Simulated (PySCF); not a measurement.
# One shape, several levels: doublet C2H3N+

Wanted: a comparison of 6 runs (UHF/3-21G, UB3LYP/6-31G*, U-wB97M-V/def2-SVPD, UCAM-B3LYP/def2-SVPD, UM06-2X/def2-SVPD, USCS-MP2/def2-SVPD) of doublet C2H3N+. The job is set up through a Python script.

Program for the calculation: PySCF 2.14.0.

3 further runs of the same task are left out: 3 set aside as unsound or not needed. Runs told in other sessions of the task aren't counted.

### Step 1. The system as given

The species is C2H3N+ (6 atoms), meant as a doublet with charge +1. As SMILES of the parent species, `[C-]#[N+]C`. Geometry: relaxed at GFN2-xTB. That shape belongs to the parent species and isn't relaxed for this state.

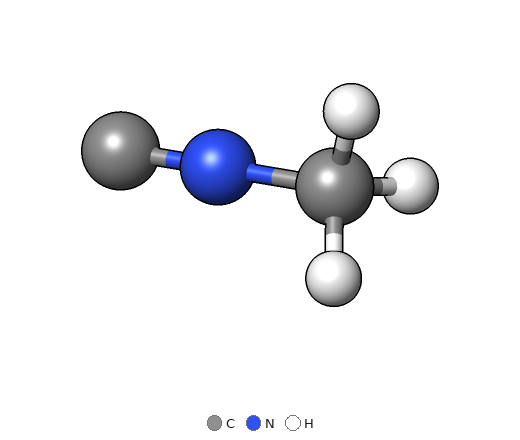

The structure, seen from a chosen angle (carbon grey, nitrogen blue, hydrogen white).

### Step 2. The energy at UHF/3-21G (run 1)

The input, job.py:

```python
from pyscf import gto, scf

mol = gto.Mole()
mol.atom = '''
C      1.502597    -3.232131     1.658820
N      0.659703    -1.429521     0.732666
C     -0.344478     0.741699    -0.380553
H     -2.136033     0.279963    -1.292251
H      0.977442     1.465917    -1.788267
H     -0.659250     2.174073     1.069585
'''
mol.charge = 1
mol.max_memory = 1860
mol.unit = 'bohr'
mol.basis = '3-21g'
mol.verbose = 3
mol.spin = 1
mol.build()

calc0 = scf.UHF(mol)
calc0.conv_tol = 1e-10
calc0.kernel()
if not calc0.converged:
    calc0 = calc0.newton().run(calc0.mo_coeff, calc0.mo_occ)

e_tot = calc0.e_tot
print('Final energy', e_tot)
```

Run with:

```
$ OMP_NUM_THREADS=1 python job.py
```

Standard output:

```text
converged SCF energy = -130.796603443921  <S^2> = 1.200713  2S+1 = 2.4089109
Final energy -130.79660344392147
```

It took 0.68 s on 1 thread of Arm Neoverse V1, shared host; peak memory 0.1 GiB.

### Step 3. A single-point energy at UB3LYP/6-31G(d) (spherical functions) (run 2)

The input, input.py:

```python
from pyscf import gto, dft

mol = gto.Mole()
mol.atom = [
    ('C', (0.795140, -1.710370, 0.877810)),
    ('N', (0.349100, -0.756470, 0.387710)),
    ('C', (-0.182290, 0.392490, -0.201380)),
    ('H', (-1.130340, 0.148150, -0.683830)),
    ('H', (0.517240, 0.775730, -0.946310)),
    ('H', (-0.348860, 1.150470, 0.566000)),
]
mol.charge = 1
mol.verbose = 3
mol.spin = 1
mol.basis = '6-31g*'
mol.max_memory = 1860
mol.build()

ks = dft.UKS(mol)
ks.xc = 'b3lyp'
ks.conv_tol = 1e-10
ks.grids.level = 5
ks.kernel()
if not ks.converged:
    ks = ks.newton().run(ks.mo_coeff, ks.mo_occ)

energy = ks.e_tot
print('Final energy', energy)
```

Run with:

```
$ OMP_NUM_THREADS=1 python input.py
```

Standard output:

```text
WARN: HOMO -0.344116389625938 >= LUMO -0.344116389625936

WARN: HOMO -0.615808889706001 >= LUMO -0.615775630469741

converged SCF energy = -132.301656253233  <S^2> = 0.78001922  2S+1 = 2.0297972
Final energy -132.3016562532329
```

It took 14 s on 1 thread of Arm Neoverse V1, shared host; peak memory 0.29 GiB.

Run 3 isn't shown in full; the table further down has it.

### Step 4. The energy at UCAM-B3LYP/def2-SVPD (run 4)

The input, input.py:

```python
from pyscf import gto, dft

system = gto.M(
    atom='''
C      1.502597    -3.232131     1.658820
N      0.659703    -1.429521     0.732666
C     -0.344478     0.741699    -0.380553
H     -2.136033     0.279963    -1.292251
H      0.977442     1.465917    -1.788267
H     -0.659250     2.174073     1.069585
''',
    max_memory=1860,
    unit='bohr',
    basis='def2-svpd',
    spin=1,
    verbose=3,
    charge=1,
)

mf = dft.UKS(system)
mf.xc = 'cam-b3lyp'
mf.grids.level = 5
mf.conv_tol = 1e-10
mf.kernel()
if not mf.converged:
    mf = mf.newton().run(mf.mo_coeff, mf.mo_occ)

e_tot = mf.e_tot
print('E = %.10f Eh' % e_tot)
```

Run with:

```
$ OMP_NUM_THREADS=1 python input.py
```

Standard output:

```text
WARN: HOMO -0.350297372997052 >= LUMO -0.350297372997054

converged SCF energy = -132.136060445059  <S^2> = 0.78516586  2S+1 = 2.034862
E = -132.1360604451 Eh
```

Wall time 35 s (1 thread of Arm Neoverse V1, shared host); peak memory 0.42 GiB.

Run 5 isn't shown in full; the table further down has it.

### Step 5. A single-point energy at USCS-MP2/def2-SVPD (run 6)

The input, mol.xyz:

```xyz
6
C2H3N
C      0.795140    -1.710370     0.877810
N      0.349100    -0.756470     0.387710
C     -0.182290     0.392490    -0.201380
H     -1.130340     0.148150    -0.683830
H      0.517240     0.775730    -0.946310
H     -0.348860     1.150470     0.566000
```

The input, run.py:

```python
from pyscf import gto, mp

system = gto.M(
    atom='mol.xyz',
    max_memory=1860,
    spin=1,
    verbose=3,
    charge=1,
    basis='def2-svpd',
)

mf = system.UHF()
mf.conv_tol = 1e-10
mf.kernel()
if not mf.converged:
    mf = mf.newton().run(mf.mo_coeff, mf.mo_occ)

pt = mp.MP2(mf, frozen=3).run()
e_final = mf.e_tot + 1.2 * pt.e_corr_os + pt.e_corr_ss / 3
print('E(%s) = %.9f' % ('SCS-MP2', e_final))
```

Run with:

```
$ OMP_NUM_THREADS=1 python run.py
```

Standard output:

```text
converged SCF energy = -131.434347085079  <S^2> = 1.1527514  2S+1 = 2.3687561
E(UMP2) = -131.804681823945  E_corr = -0.370334738865687
E(SCS-UMP2) = -131.79479415871  E_corr = -0.360447073631105
E(SCS-MP2) = -131.794794159
```

It took 2.7 s on 1 thread of Arm Neoverse V1, shared host; peak memory 0.19 GiB.

### Step 6. All runs side by side

| run | level | integration grid | nlc grid | energy (Eh) | HOMO energy (eV) | LUMO energy (eV) | ⟨S²⟩ | wall time |
| --- | --- | --- | --- | --- | --- | --- | --- | --- |
| 1 | UHF/3-21G | – | – | -130.796603 | -20.81 | -7.19 | 1.201 | 0.68 s |
| 2 | UB3LYP/6-31G* (spherical functions) | 5 | – | -132.301656 | -16.87 | -13.99 | 0.780 | 14 s |
| 3 | U-wB97M-V/def2-SVPD | 5 | 1 | -132.149136 | -19.39 | -11.51 | 0.783 | 99 s |
| 4 | UCAM-B3LYP/def2-SVPD | 5 | – | -132.136060 | -18.55 | -12.48 | 0.785 | 35 s |
| 5 | UM06-2X/def2-SVPD | 5 | – | -132.149280 | -18.42 | -15.88 | 0.784 | 59 s |
| 6 | USCS-MP2/def2-SVPD | – | – | -131.794794 | -20.78 | -7.42 | 1.153 | 2.7 s |

### Step 7. Outcome

| quantity | value |
| --- | --- |
| run 6: total energy | -131.79479 Eh |
| run 6: HOMO energy (Hartree–Fock orbitals) (highest over α and β) | -20.78 eV |
| run 6: LUMO energy (Hartree–Fock orbitals) (lowest over α and β) | -7.42 eV |
| run 6: correlation energy (3 core orbitals frozen) | -360.4 mEh |
| run 6: ⟨S²⟩ of the reference determinant | 1.153 |

Totals of different functionals can't be ranked against each other. Spin contamination of the reference: run 1 ⟨S²⟩ = 1.20, run 6 ⟨S²⟩ = 1.15. All runs together took 3.5 min, the longest 99 s.
